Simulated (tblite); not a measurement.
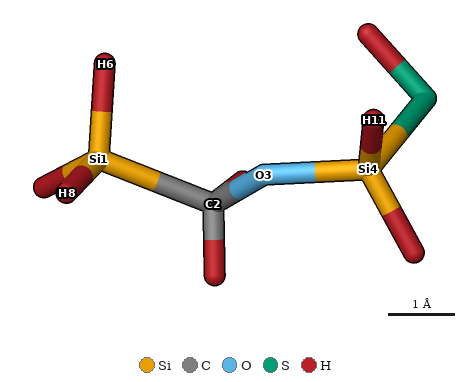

Figure 1. The starting structure (stick view, seen at a tilt; atoms are numbered from 1 in the order of the input). Bond lengths as drawn: C–H 1.09 Å, C–O 1.42 Å, C–Si 1.91 Å, H–S 1.32 Å, H–Si 1.45 to 1.46 Å, O–Si 1.61 Å and S–Si 2.16 Å.

# Geometry relaxation of CH₈OSSi₂ (part 1 of 3)

The run: geometry relaxation of CH₈OSSi₂. Method and program: GFN1-xTB, R-SCC (tblite 0.8.0).

The geometry comes from this level: GFN2-xTB.

### Input file (calc.py)
```python
"""GFN1-xTB geometry optimisation"""
import json
import numpy as np
from tblite.interface import Calculator
from tblite.interface import symbols_to_numbers
from scipy.optimize import minimize

symbols = list(map(str, np.loadtxt("start.xyz", skiprows=2, usecols=0, dtype=str, ndmin=1)))
numbers = np.array(symbols_to_numbers(symbols))
positions = np.loadtxt("start.xyz", skiprows=2, usecols=(1, 2, 3), ndmin=2) / 0.529177210903

calculator = Calculator("GFN1-xTB", numbers, positions, charge=0, uhf=0)
calculator.set("verbosity", 0)
calculator.set("accuracy", 0.01)
last, frames, energies, grads = [None], [], [], []

def fun(x):
    calculator.update(x.reshape(-1, 3))
    last[0] = calculator.singlepoint(last[0])
    return float(last[0].get('energy')), last[0].get('gradient').ravel()

def show(x):
    e, g = fun(x)
    frames.append(x.reshape(-1, 3).tolist())
    energies.append(e)
    grads.append(g.reshape(-1, 3).tolist())
    print(f"{len(energies) - 1:4d} {e:16.9f} {np.abs(g).max():12.3e} {np.linalg.norm(g):12.3e}")

print("step      energy/Eh       max grad     grad norm")
show(positions.ravel())
opt = minimize(fun, positions.ravel(), jac=True, method="BFGS", callback=show, options={"gtol": 3e-05, "maxiter": 500})
print("converged:", opt.success, "-", opt.message)
fun(opt.x)
result = last[0]
final = opt.x.reshape(-1, 3)
print("final geometry (angstrom)")
for s, p in zip(symbols, final * 0.529177210903):
    print(f"{s:<2} {p[0]:12.6f} {p[1]:12.6f} {p[2]:12.6f}")
print(f"Total energy: {result.get('energy') * 27.211386:.8f} eV")
eps = np.atleast_2d(result.get("orbital-energies")) * 27.211386
occ = np.atleast_2d(result.get("orbital-occupations"))
filled = occ.sum(axis=0) if eps.shape[0] == 1 else occ[0]
homo = np.nonzero(filled > 0.5)[0].max()
print(f"HOMO {eps[0, homo]:.4f} eV")
if homo + 1 < eps.shape[1]:
    print(f"LUMO {eps[0, homo + 1]:.4f} eV, gap {eps[0, homo + 1] - eps[0, homo]:.4f} eV")
mu = result.get("dipole") * 2.541746
print(f"Dipole moment: {np.linalg.norm(mu):.4f} D, components " + " ".join(f"{c:.4f}" for c in mu))
q = result.get("charges")
print("Charges:", " ".join(f"{s}{i + 1}={c:+.4f}" for i, (s, c) in enumerate(zip(symbols, q))))
out = {k: np.asarray(result.get(k)).tolist() for k in ("energy", "gradient", "charges", "dipole", "orbital-energies", "orbital-occupations")}
out.update(symbols=symbols, positions=(positions * 0.529177210903).tolist(), final=final.tolist(), frames=frames, step_energies=energies, grads=grads, success=bool(opt.success))
json.dump(out, open("results.json", "w"))
```

### File start.xyz
```
13

Si    -1.729950     0.960610     1.100520
C     -0.666330     0.485360    -0.409350
O     -0.028360    -0.735330    -0.073250
Si     1.253920    -1.452940    -0.738380
S      2.922750    -0.088220    -0.817880
H     -0.839680     1.106050     2.251880
H     -2.406150     2.223640     0.800710
H     -2.690990    -0.115720     1.331510
H     -1.264680     0.333560    -1.312010
H      0.088610     1.240370    -0.649800
H      1.484840    -2.499520     0.234660
H      1.097560    -1.834790    -2.132610
H      2.778450     0.376950     0.413990
```

Run on 1 thread of AMD EPYC (Zen 3), 16 GiB of memory available, shared host.

Launched with:
```bash
python calc.py
```

### Output
```
step      energy/Eh       max grad     grad norm
   0    -18.652742917    3.136e-02    5.358e-02
   1    -18.655017763    2.077e-02    3.245e-02
   2    -18.656521966    5.689e-03    1.444e-02
   3    -18.656741540    5.595e-03    1.389e-02
   4    -18.657138206    5.133e-03    1.298e-02
   5    -18.657786639    5.001e-03    1.297e-02
   6    -18.658455485    8.049e-03    1.544e-02
   7    -18.658692244    7.079e-03    1.345e-02
   8    -18.659012831    3.279e-03    9.152e-03
   9    -18.659165123    2.876e-03    9.038e-03
  10    -18.659325624    3.788e-03    1.056e-02
  11    -18.659567602    6.200e-03    1.261e-02
  12    -18.659903868    6.685e-03    1.413e-02
  13    -18.660304877    4.647e-03    1.471e-02
  14    -18.660717677    5.295e-03    1.497e-02
  15    -18.661145262    4.802e-03    1.557e-02
  16    -18.661624776    6.524e-03    1.645e-02
  17    -18.662198949    5.941e-03    1.735e-02
  18    -18.662828178    7.579e-03    1.843e-02
  19    -18.663446795    9.186e-03    1.988e-02
  20    -18.664163942    7.764e-03    2.150e-02
  21    -18.665075103    8.791e-03    2.295e-02
  22    -18.666049846    8.414e-03    2.233e-02
  23    -18.666823314    8.783e-03    1.805e-02
  24    -18.667171383    6.333e-03    1.704e-02
  25    -18.667473008    6.398e-03    1.393e-02
  26    -18.667682470    4.807e-03    1.079e-02
  27    -18.667987084    3.735e-03    8.135e-03
  28    -18.668223109    4.400e-03    8.471e-03
  29    -18.668416550    4.694e-03    8.693e-03
  30    -18.668570112    4.384e-03    8.294e-03
  31    -18.668698744    3.335e-03    7.802e-03
  32    -18.668856472    3.354e-03    7.555e-03
  33    -18.668985576    3.501e-03    6.787e-03
  34    -18.669068051    2.310e-03    5.320e-03
  35    -18.669115720    1.793e-03    4.472e-03
  36    -18.669158508    2.229e-03    4.749e-03
  37    -18.669216497    2.358e-03    5.951e-03
  38    -18.669303164    3.388e-03    7.367e-03
  39    -18.669414326    3.224e-03    7.784e-03
  40    -18.669520728    2.593e-03    6.496e-03
  41    -18.669596579    1.736e-03    4.718e-03
  42    -18.669637295    1.288e-03    4.243e-03
  43    -18.669669463    1.558e-03    4.469e-03
  44    -18.669719605    1.955e-03    5.158e-03
  45    -18.669794142    2.509e-03    6.017e-03
  46    -18.669873914    2.126e-03    5.974e-03
  47    -18.669935896    1.849e-03    4.900e-03
  48    -18.669974209    1.340e-03    3.967e-03
  49    -18.670001357    1.296e-03    3.756e-03
  50    -18.670030429    1.375e-03    3.857e-03
  51    -18.670061160    1.995e-03    3.665e-03
  52    -18.670083341    1.682e-03    2.946e-03
  53    -18.670096625    9.549e-04    2.410e-03
  54    -18.670107111    8.592e-04    2.365e-03
  55    -18.670119184    1.177e-03    2.597e-03
  56    -18.670133094    1.286e-03    2.695e-03
  57    -18.670146256    1.066e-03    2.321e-03
  58    -18.670155539    5.480e-04    1.708e-03
  59    -18.670160686    4.425e-04    1.357e-03
  60    -18.670163908    4.254e-04    1.304e-03
  61    -18.670167238    4.583e-04    1.410e-03
  62    -18.670172090    5.754e-04    1.588e-03
  63    -18.670179169    8.341e-04    1.942e-03
  64    -18.670187263    8.627e-04    1.883e-03
  65    -18.670193556    6.160e-04    1.632e-03
  66    -18.670197600    4.743e-04    1.447e-03
  67    -18.670201280    4.935e-04    1.486e-03
  68    -18.670206694    7.918e-04    1.780e-03
  69    -18.670213869    9.683e-04    1.964e-03
  70    -18.670220684    7.190e-04    1.752e-03
  71    -18.670225234    4.368e-04    1.362e-03
  72    -18.670228339    4.240e-04    1.295e-03
  73    -18.670232034    7.257e-04    1.580e-03
  74    -18.670237932    1.124e-03    2.066e-03
  75    -18.670247184    1.362e-03    2.504e-03
  76    -18.670259708    1.209e-03    2.536e-03
  77    -18.670269336    7.864e-04    2.005e-03
  78    -18.670276191    6.198e-04    1.652e-03
  79    -18.670281249    6.345e-04    1.812e-03
  80    -18.670289062    9.218e-04    2.287e-03
  81    -18.670301288    1.130e-03    2.796e-03
  82    -18.670319205    9.820e-04    2.979e-03
  83    -18.670335495    8.813e-04    2.542e-03
  84    -18.670347270    6.169e-04    2.109e-03
  85    -18.670355481    9.084e-04    2.139e-03
  86    -18.670363696    1.156e-03    2.473e-03
  87    -18.670371809    9.733e-04    2.250e-03
  88    -18.670379293    5.008e-04    1.404e-03
  89    -18.670383152    3.141e-04    8.797e-04
  90    -18.670384227    3.026e-04    8.668e-04
  91    -18.670385976    3.499e-04    9.144e-04
  92    -18.670388604    5.384e-04    1.076e-03
  93    -18.670391429    5.271e-04    1.149e-03
  94    -18.670394150    3.228e-04    9.783e-04
  95    -18.670396067    2.928e-04    7.541e-04
  96    -18.670397079    2.325e-04    6.734e-04
  97    -18.670397899    2.368e-04    6.365e-04
  98    -18.670398770    2.343e-04    5.644e-04
  99    -18.670399499    1.749e-04    4.987e-04
 100    -18.670400026    2.484e-04    5.337e-04
 101    -18.670400637    2.822e-04    6.358e-04
 102    -18.670401636    3.011e-04    7.863e-04
 103    -18.670403278    3.323e-04    9.352e-04
 104    -18.670405784    4.412e-04    1.012e-03
 105    -18.670408201    4.093e-04    8.765e-04
 106    -18.670409492    2.470e-04    6.582e-04
 107    -18.670410269    2.341e-04    5.879e-04
 108    -18.670410920    2.967e-04    6.355e-04
 109    -18.670411991    3.477e-04    7.427e-04
 110    -18.670413697    3.892e-04    8.487e-04
 111    -18.670415858    4.166e-04    8.251e-04
 112    -18.670416937    2.517e-04    6.009e-04
 113    -18.670417515    1.913e-04    4.453e-04
 114    -18.670417832    2.033e-04    4.806e-04
 115    -18.670418342    2.699e-04    5.797e-04
 116    -18.670419232    3.656e-04    7.173e-04
 117    -18.670420775    4.637e-04    8.465e-04
 118    -18.670423185    5.058e-04    9.118e-04
 119    -18.670425246    3.727e-04    7.431e-04
 120    -18.670425968    1.829e-04    5.012e-04
 121    -18.670426442    1.314e-04    3.801e-04
 122    -18.670426691    1.549e-04    4.171e-04
 123    -18.670427111    1.985e-04    4.856e-04
 124    -18.670427813    2.599e-04    5.592e-04
 125    -18.670428888    2.829e-04    5.934e-04
 126    -18.670429925    2.215e-04    4.844e-04
 127    -18.670430442    1.891e-04    3.149e-04
 128    -18.670430680    1.309e-04    2.355e-04
 129    -18.670430776    9.614e-05    2.357e-04
 130    -18.670430927    1.165e-04    2.565e-04
 131    -18.670431185    1.501e-04    2.995e-04
 132    -18.670431645    1.881e-04    3.713e-04
 133    -18.670432479    2.422e-04    4.753e-04
 134    -18.670433987    3.373e-04    6.257e-04
 135    -18.670436673    4.515e-04    8.199e-04
 136    -18.670441273    5.917e-04    1.066e-03
 137    -18.670448355    7.283e-04    1.333e-03
 138    -18.670455772    1.019e-03    1.786e-03
 139    -18.670462498    7.011e-04    1.280e-03
 140    -18.670468843    8.316e-04    1.556e-03
 141    -18.670472076    3.191e-04    8.856e-04
 142    -18.670474115    3.071e-04    6.939e-04
 143    -18.670475239    2.770e-04    5.855e-04
 144    -18.670476275    2.400e-04    5.657e-04
 145    -18.670477401    1.979e-04    6.064e-04
 146    -18.670479294    2.219e-04    6.974e-04
 147    -18.670482484    2.677e-04    8.550e-04
 148    -18.670487511    3.074e-04    1.001e-03
 149    -18.670493379    3.316e-04    1.125e-03
 150    -18.670497118    3.132e-04    8.511e-04
 151    -18.670499935    3.250e-04    7.445e-04
 152    -18.670501058    2.952e-04    7.484e-04
 153    -18.670502103    2.876e-04    7.441e-04
 154    -18.670503953    2.829e-04    7.544e-04
 155    -18.670507299    2.796e-04    7.507e-04
 156    -18.670513238    2.835e-04    7.725e-04
 157    -18.670522617    2.876e-04    7.118e-04
 158    -18.670531099    5.002e-04    1.175e-03
 159    -18.670532746    3.792e-04    6.905e-04
 160    -18.670534376    2.095e-04    4.061e-04
 161    -18.670535509    1.195e-04    2.505e-04
 162    -18.670535813    1.163e-04    2.558e-04
 163    -18.670536082    8.058e-05    1.835e-04
 164    -18.670536206    5.424e-05    1.460e-04
 165    -18.670536268    2.588e-05    6.883e-05
converged: True - Optimization terminated successfully.
final geometry (angstrom)
Si    -1.710875     0.698067     0.975575
C     -0.732827     0.976485    -0.614285
O      0.015622    -0.212571    -0.144478
Si     1.194550    -1.331264    -0.407952
S      3.045728    -0.588045    -1.020680
H     -0.793584     0.815546     2.088124
H     -2.788399     1.663664     1.209813
H     -2.326131    -0.608350     0.896635
H     -1.143226     0.760210    -1.607153
H     -0.023976     1.802937    -0.742296
H      1.221640    -2.013911     0.866762
H      0.774085    -2.202410    -1.485684
H      3.267384     0.239662    -0.014391
Total energy: -508.05116921 eV
HOMO -11.4269 eV
LUMO -5.0022 eV, gap 6.4248 eV
Dipole moment: 1.5982 D, components 1.0106 1.0662 -0.6295
Charges: Si1=+0.2442 C2=+0.0860 O3=-0.3737 Si4=+0.3724 S5=-0.2017 H6=-0.0671 H7=-0.0927 H8=-0.0645 H9=+0.0371 H10=+0.0338 H11=-0.0629 H12=-0.0660 H13=+0.1551
```

### Trajectory as extended XYZ (Å, eV, eV/Å), 36 of the 166 frames kept, from step=0 to step=165
```
13
Properties=species:S:1:pos:R:3:forces:R:3 step=0 energy=-507.56699
Si   -1.7300    0.9606    1.1005    0.1532  -0.2616   0.0211
C    -0.6663    0.4854   -0.4093   -1.1767   1.2347   0.3378
O    -0.0284   -0.7353   -0.0732    0.1180  -0.5998   0.1587
Si    1.2539   -1.4529   -0.7384    1.6124   0.2002   0.1264
S     2.9228   -0.0882   -0.8179   -0.6552  -0.5874  -0.0027
H    -0.8397    1.1060    2.2519   -0.1864  -0.0123  -0.0945
H    -2.4061    2.2236    0.8007    0.0017  -0.1371   0.1570
H    -2.6910   -0.1157    1.3315    0.0939   0.1729   0.0515
H    -1.2647    0.3336   -1.3120   -0.0151   0.0588  -0.4077
H     0.0886    1.2404   -0.6498    0.2460   0.1533  -0.3392
H     1.4848   -2.4995    0.2347   -0.0746  -0.1270  -0.2181
H     1.0976   -1.8348   -2.1326   -0.1203  -0.0928   0.2367
H     2.7784    0.3770    0.4140    0.0030  -0.0019  -0.0270
13
Properties=species:S:1:pos:R:3:forces:R:3 step=5 energy=-507.70424
Si   -1.7291    0.9464    1.1136    0.1279  -0.0507  -0.2103
C    -0.6997    0.5276   -0.4178    0.0147  -0.0428  -0.0498
O    -0.0257   -0.7309   -0.0858    0.0539   0.1456  -0.0994
Si    1.3154   -1.4436   -0.7112   -0.2572   0.0045   0.0513
S     2.9118   -0.1056   -0.8174    0.2353   0.0577  -0.0683
H    -0.8531    1.1045    2.2505    0.0489  -0.0178   0.1167
H    -2.4066    2.2039    0.8247   -0.0755  -0.0093   0.1420
H    -2.6879   -0.1063    1.3402   -0.0839  -0.1038   0.0742
H    -1.2660    0.3511   -1.3438   -0.0303   0.1094  -0.0986
H     0.0894    1.2505   -0.6806   -0.0587   0.1252  -0.1349
H     1.4819   -2.5262    0.2156    0.0070  -0.1925   0.0295
H     1.0902   -1.8449   -2.0932    0.0017  -0.0667   0.1959
H     2.7793    0.3738    0.4052    0.0162   0.0412   0.0517
13
Properties=species:S:1:pos:R:3:forces:R:3 step=9 energy=-507.74175
Si   -1.7153    0.9267    1.1032   -0.0270  -0.0120   0.0403
C    -0.7079    0.5512   -0.4527    0.0394   0.1022  -0.1094
O    -0.0185   -0.6918   -0.1148   -0.0278   0.0446   0.0900
Si    1.3236   -1.4386   -0.6726    0.0708  -0.0562  -0.0396
S     2.9431   -0.1108   -0.8203   -0.0450  -0.1479   0.1409
H    -0.8577    1.0977    2.2649    0.0316  -0.0877  -0.0818
H    -2.4202    2.1829    0.8728   -0.0583   0.0042   0.0785
H    -2.6953   -0.1141    1.3595    0.0949  -0.0376  -0.0276
H    -1.2719    0.3864   -1.3848   -0.0362  -0.0188   0.0116
H     0.0719    1.2800   -0.7296   -0.0658   0.1421  -0.0309
H     1.4798   -2.5784    0.2027   -0.0366   0.1148   0.0919
H     1.0836   -1.8683   -2.0285   -0.0070  -0.1030  -0.1417
H     2.7848    0.3770    0.4002    0.0670   0.0551  -0.0225
13
Properties=species:S:1:pos:R:3:forces:R:3 step=14 energy=-507.78400
Si   -1.7036    0.9068    1.0864   -0.0442   0.1065   0.0031
C    -0.7101    0.6113   -0.5101   -0.1908  -0.0189   0.2611
O    -0.0083   -0.6257   -0.1144    0.1098   0.1715  -0.2723
Si    1.3141   -1.4546   -0.6614   -0.2582   0.1204   0.0160
S     2.9758   -0.1844   -0.7712    0.1245  -0.0664  -0.0535
H    -0.8349    1.0457    2.2439    0.0958  -0.0646  -0.1248
H    -2.4632    2.1626    0.9607    0.0782  -0.1811   0.0379
H    -2.6596   -0.1532    1.3621    0.1256  -0.0550  -0.1379
H    -1.2943    0.4097   -1.4225    0.1025  -0.0442   0.0175
H     0.0285    1.3809   -0.7967    0.0026  -0.1743  -0.0081
H     1.4563   -2.5747    0.2458   -0.1423   0.1374   0.0661
H     1.0784   -1.9371   -2.0216    0.0356   0.1031   0.2134
H     2.8208    0.4127    0.3990   -0.0391  -0.0343  -0.0185
13
Properties=species:S:1:pos:R:3:forces:R:3 step=19 energy=-507.85826
Si   -1.6946    0.8917    1.0705    0.0716  -0.1863   0.1279
C    -0.7635    0.7207   -0.5644    0.1786  -0.0894  -0.3469
O     0.0310   -0.4534   -0.1960   -0.1077  -0.1919   0.1724
Si    1.2625   -1.4346   -0.6236    0.4723   0.1019   0.1726
S     3.0650   -0.3440   -0.6871   -0.0201   0.0595   0.0838
H    -0.7510    0.9319    2.1645    0.1854   0.0586  -0.0041
H    -2.5248    2.0806    1.1318   -0.0596   0.1113  -0.0276
H    -2.5524   -0.2492    1.3125   -0.0066  -0.1264  -0.1617
H    -1.3065    0.4432   -1.4772   -0.2547   0.0812  -0.0186
H    -0.0611    1.4963   -0.9082   -0.0541   0.1126   0.1492
H     1.3501   -2.5118    0.3467   -0.2916   0.1811   0.0863
H     1.0757   -2.0212   -1.9378   -0.0590   0.1350   0.0093
H     2.8695    0.4499    0.3684   -0.0547  -0.2472  -0.2425
13
Properties=species:S:1:pos:R:3:forces:R:3 step=24 energy=-507.95961
Si   -1.6673    0.8497    1.0758    0.1431  -0.1036  -0.2070
C    -0.7992    0.7737   -0.6236   -0.0746   0.0766   0.0985
O     0.0506   -0.3567   -0.2444   -0.0659   0.0614   0.0413
Si    1.2830   -1.3791   -0.5669   -0.2165  -0.2202  -0.0426
S     3.1608   -0.4804   -0.6168    0.2202  -0.1416  -0.3256
H    -0.6057    0.8481    2.0697   -0.1140   0.1050  -0.0238
H    -2.5638    2.0104    1.2497    0.2114  -0.2757  -0.0002
H    -2.4398   -0.3773    1.1898    0.0216   0.0619   0.0199
H    -1.3749    0.4712   -1.5111    0.0070   0.0991   0.0133
H    -0.1420    1.5947   -0.9432   -0.0575   0.0362  -0.0574
H     1.1464   -2.3540    0.4855   -0.0483  -0.0589   0.1461
H     1.0677   -2.0182   -1.8536    0.0097   0.0633   0.0182
H     2.8843    0.4179    0.2891   -0.0362   0.2966   0.3195
```

Run time: the tblite run behind this (13 atoms in its input) took 3.3 s (wall time) on one thread of AMD EPYC 7R43 (Zen 3). The machine was shared with other jobs.
